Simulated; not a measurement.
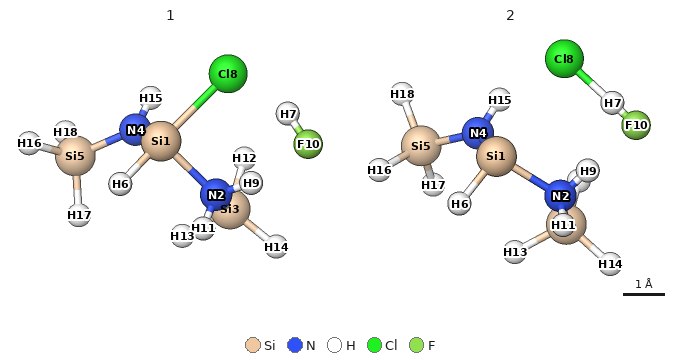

Two geometries of Si3N2H11ClF (multiplicity 2) (started from a transition state, displaced along its imaginary mode), drawn at one scale. One is the start of a relaxation, the other its converged end. The picture is a ball-and-stick view, seen at a tilt.

These are results of an electronic-structure code, UKS PBE0-D4/def2-TZVP, not measurements. Settings: force threshold 0.005 eV/Å; at most 200 steps.

Which geometry has the lower energy?

Structure 1 is the relaxed one. After 37 accepted moves (42 points after the start) the energy has fallen by 1.827 eV. Largest force component: 13 eV/Å at the start, 0.0047 eV/Å at the end. The line search rejected the trial steps at points 3, 10, 17, 23, 37 of the run, counted from 0. The forces were under the threshold at step 38 (counted from 0), but the run went on from there. H17 moves most after the best rigid fit: 1.44 Å. Largest moves by element: H 1.44 Å, F 0.92 Å, Si 0.44 Å, Cl 0.40 Å, N 0.23 Å. Near-neighbour distances that change, for instance: Si1–Cl8 2.989 → 2.391 Å, Cl8–F10 2.449 → 2.864 Å, H7–Cl8 1.637 → 1.955 Å, H7–F10 0.815 → 0.958 Å. New bonds form, among them: Si1–Cl8 (2.99 → 2.39 Å). Among the angles between lasting bonds that change: N4–Si1–H6 104.9° → 97.2°, Si1–N4–H15 109.3° → 116.2°, Si1–N4–Si5 130.9° → 124.3°. Among other motions, groups turn about N4–Si5 by about 35°, Si1–N2 by about 30°, N2–Si3 by about 25°. The run took about 220 s of wall time on a shared GPU.

Hardware: one NVIDIA H100 GPU, with 4 threads of AMD EPYC 7R13. The host and GPU were shared, and the program was a development build.
